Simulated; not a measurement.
# States layer by layer in Nb(100)-p(2x2)-N, hollow site

The density of states of Nb(100)-p(2x2)-N, hollow site, projected onto the atoms of each layer (PBE, 10 × 10 k-points in the plane). Symbols along the top name the layers, the dashed line is the Fermi level. The brightest or darkest 1 % of values share one colour.

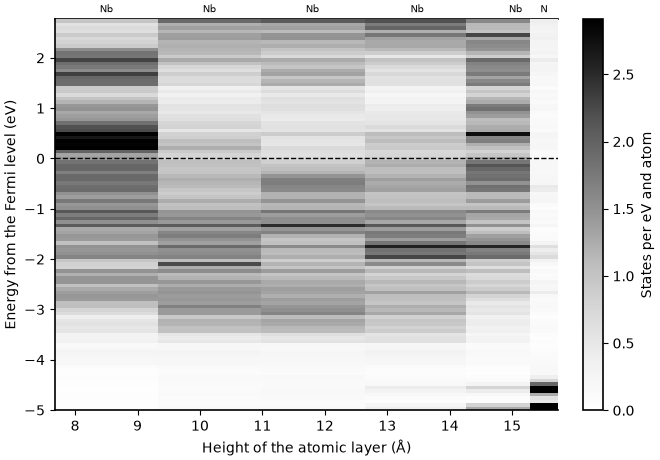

Within 1 eV of the Fermi level the Nb layer at 8.5 Å has the most states, 1.97 per eV and atom, and the N layer at 15.5 Å (one atom a cell, where full layers have four) the fewest, 0.20. Only some of the empty bands were computed, so the map stops below the last of them and may lack states near its top.

Measured cost: 2.3 min on 4 threads of Intel Xeon 6975P-C (Granite Rapids), shared host (SCF and DOS, PBE, Nb20N, 21 atoms, k-mesh 10×10×1, cutoff 420 eV).
